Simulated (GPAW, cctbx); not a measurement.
## Bonding in YAl3 as X-rays see it

Aim: compute the bonding part of the density of YAl3, find which reflections carry it, and see how it biases an ordinary refinement.

The structure was built from the Cu3Au structure type, with a starting volume within about 10 % of a database entry's, and then relaxed; it need not be the stable form. All numbers below are calculated.

## 1. Find the equilibrium geometry

The density hangs on the geometry, so cell and atoms are relaxed first, with the symmetry held. The cutoff is set higher than for the density because stress converges slowly with plane waves.

Settings: GPAW 26.7.0, PBE, 570 eV, 5×5×5 k-points, Fermi–Dirac width 0.1 eV, BFGS to 0.03 eV/Å.

```text
cell
1.0
     4.262420857    0.000000000    0.000000000
     0.000000000    4.262420857    0.000000000
     0.000000000    0.000000000    4.262420857
Y Al
1 3
Direct
0.000000000 0.000000000 0.000000000
0.000000000 0.500000000 0.500000000
0.500000000 0.000000000 0.500000000
0.500000000 0.500000000 0.000000000
```

```console
$ OMP_NUM_THREADS=1 mpirun -n 4 gpaw python run.py > gpaw.log
```

```text
BFGS:    0      -17.659407        0.017771
cell  4.2624 4.2624 4.2624  90.00 90.00 90.00
volume 77.441 A^3, largest force 0.000 eV/A, largest stress 0.15 GPa
```

The starting cell already met the threshold. After 0 steps the volume has changed by 0.0 % and the energy by 0.000 eV; the largest stress left is 0.15 GPa. It took 9.2 s on 4 cores of Arm Neoverse N1 (shared host), peak memory 0.64 GiB.

Relaxed structure: Pm-3m (no. 221), a = 4.2624 Å, b = 4.2624 Å, c = 4.2624 Å, α = 90.00°, β = 90.00°, γ = 90.00°.

| atom | mult. | x | y | z |
| --- | --- | --- | --- | --- |
| Y1 | 1 | 0 | 0 | 0 |
| Al1 | 3 | 0 | 1/2 | 1/2 |

## 2. The all-electron density

X-rays see the whole electron density, so the PAW density is rebuilt with its core regions. Subtracting spherical free atoms from the same code cancels the cores and leaves the deformation density Δρ, the part due to bonding.

Settings: PBE, 450 eV, 6×6×6 k-points, Fermi–Dirac width 0.1 eV; primitive cell of 4 atoms.

```console
$ OMP_NUM_THREADS=1 mpirun -n 4 gpaw python run.py > gpaw.log
```

```text
|iter:   1|       0s |  -17.703081 | -0.28 |       |
|iter:   2|       0s |  -17.692074 | -2.22 | -1.14 |
|iter:   3|       1s |  -17.621801 | -1.85 | -1.17 |
...
|iter:   7|       3s |  -17.614295c| -6.16 | -3.40 |
|iter:   8|       3s |  -17.614296c| -7.19 | -3.93 |
|iter:   9|       4s |  -17.614296c| -8.35c| -5.10c|
```

```text
grid (42, 42, 42)  electrons 78.000  moved by bonding 0.619 e
deformation density beyond 0.5 A of the nuclei: max 0.040, min -0.066 e/A^3
atom        x       y       z   Voronoi charge  moment
Y 1    0.0000  0.0000  0.0000      0.023       0.00
Al2    0.0000  0.5000  0.5000     -0.008       0.00
Al3    0.5000  0.0000  0.5000     -0.008       0.00
Al4    0.5000  0.5000  0.0000     -0.008       0.00
mean inner potential of superposed free atoms 18.337 V
total magnetic moment 0.000 muB
```

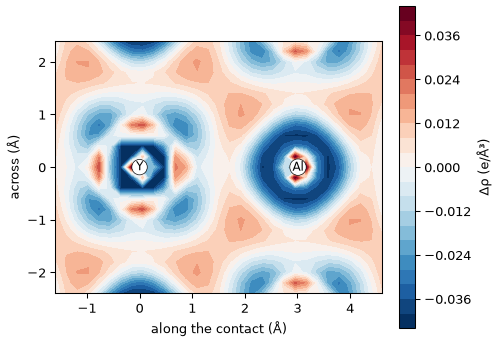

Deformation density in a plane through the shortest contact of the Y atom at the origin; red gains electrons, blue loses them.

Hardly any net charge crosses the Voronoi midplanes, which need not mean no transfer: free-atom tails already reach into the neighbours' cells. Along the shortest contact from the Y atom at the map's origin, Y–Al at 3.01 Å, Δρ is 0.00 e/Å³ at the midpoint and highest, +0.03, 0.75 Å from Y (points within 0.5 Å of a nucleus left out): little piles up between the atoms, as is usual in a metallic crystal, which this run finds. At the midpoints of other shortest contacts it is +0.02 (Al–Al, 3.01 Å) e/Å³. Point values carry grid noise of about 0.01 e/Å³. The run needed 9 iterations, 11 s.

## 3. From the density to structure factors

The Fourier components of Δρ, added to those of the free atoms, give the static X-ray structure factors; the Mott–Bethe relation turns them into the Fourier components V of the potential that fast electrons feel.

```text
static structure factors of the conventional cell: F in electrons, V (Mott-Bethe) in volts
   h  k  l      d  |F| table  |F| free   |F| DFT   change   |V| free  |V| DFT  change %
   0  1  0  4.2624    23.677    23.700    23.833    0.133     2.474    2.330     -5.8
   0  1  1  3.0140    22.410    22.399    22.345   -0.054     1.936    1.965      1.5
   1  1  1  2.4609    57.836    57.835    57.575   -0.260     7.228    7.321      1.3
   0  2  0  2.1312    55.142    55.111    54.787   -0.323     6.153    6.240      1.4
   0  2  1  1.9062    19.683    19.687    19.773    0.086     1.358    1.339     -1.4
   1  2  1  1.7401    18.966    18.989    19.066    0.077     1.257    1.243     -1.1
   0  2  2  1.5070    47.850    47.812    47.856    0.045     4.058    4.052     -0.1
   1  2  2  1.4208    17.300    17.353    17.308   -0.045     1.033    1.039      0.5
   0  3  0  1.4208    17.300    17.353    17.292   -0.061     1.033    1.040      0.7
   0  3  1  1.3479    16.875    16.929    16.866   -0.064     0.975    0.982      0.7
   1  3  1  1.2852    44.048    44.005    44.045    0.040     3.323    3.319     -0.1
   2  2  2  1.2304    42.959    42.912    42.990    0.078     3.144    3.137     -0.2
   0  3  2  1.1822    15.872    15.913    15.871   -0.042     0.834    0.838      0.4
   1  3  2  1.1392    15.606    15.638    15.602   -0.036     0.796    0.799      0.3
```

The largest X-ray change is -0.32 e on 020, 0.6 % of |F|. For electrons V goes as (Z − F)/g², so a change of F counts against Z − F, which is small at low angle and wherever the atoms' terms cancel: |V| of 010 moves by -5.8 % (2.47 to 2.33 V) against +0.6 % in |F|. The tabulated Hartree–Fock atoms differ from the free DFT atoms by up to 0.05 e, so the choice of reference atom matters too.

## 4. The functional ladder

The same geometry is run with other functionals, to see whether the bonding signal is larger than the spread between approximations. Free atoms are LDA for LDA and PBE otherwise. Any other changed setting is in the row's label.

```
 run  ΔF 020 (e)  ΔF 111 (e)  ΔF 010 (e)  q(Al) (e)  moved (e)  time
 PBE      -0.323      -0.260      +0.133     -0.008      0.619  11 s
 LDA      -0.318      -0.243      +0.131     -0.007      0.600  10 s
RPBE      -0.333      -0.279      +0.136     -0.008      0.661  11 s
```

At the base's settings ΔF(020) spans -0.333 to -0.318 e, a spread of 5 % of the PBE value; over the three listed reflections the spread is at most 14 %, so sign and size hold across the functionals. Times are from shared hosts.

## 5. What a spherical-atom refinement makes of it

Routine crystallography fits spherical atoms. To see the bias, intensities are simulated from tabulated atoms plus the DFT change ΔF, so that bonding alone can misfit (2552 reflections of the full sphere, merged to the counts below, to 0.5 Å, 1.5 % proportional noise plus counting noise, assumed isotropic U as listed, Δρ smeared by the mean U) and refined with cctbx over different ranges.

```
                    range  data      R1  GooF  U Y1 (true 0.0063)  U Al1 (true 0.0091)  largest shift (Å)  Δρ max, min (e/Å³)
                 all data    93  0.0028  1.21              0.0063               0.0091             0.0000         0.11, -0.12
 low resolution, d > 0.84    26  0.0037  1.46              0.0064               0.0092             0.0000         0.07, -0.10
     high order, d < 0.75    59  0.0023  1.06              0.0063               0.0091             0.0000         0.10, -0.08
occupancies free, d > 0.7    42  0.0029  1.38              0.0063               0.0090             0.0000         0.10, -0.07
```

With all data GooF is 1.21, diluted by the many high-angle data; the misfit shows at low resolution; the top residual peak, near noise level, lies 0.73 Å from Y and 2.45 Å from Al. No U is off by more than 3 s.u. at low resolution. Symmetry fixes every coordinate, so the shifts are zero by construction. With Y1 held at 1 and the scale free, the other occupancies refine to Al1 0.997(0.003), within three s.u. of full.

## 6. Answer

Bonding moves 0.62 e in the primitive cell of YAl3 and changes the structure factors of the conventional cell in the table above by at most 0.32 e (020, 0.6 %). The shortest bond, Y–Al, has Δρ = 0.00 e/Å³ at its midpoint, with no localised bond charge. At the base's settings ΔF(020) spans -0.333 to -0.318 e, a spread of 5 % of the PBE value; over the three listed reflections the spread is at most 14 %, so sign and size hold across the functionals. With all data GooF is 1.21, diluted by the many high-angle data. Limits: static density, frozen cores, no spin–orbit coupling.

[Outputs are excerpts: Python notices, other lines and further rows are left out; steps that failed or that the build refused (PBEsol, TPSS) are not shown.]

[Logs are printed without paths, hosts, clocks, repeated set-up lines and the standing remarks that a program may print on its own settings, such as how far it seeks lower states.]
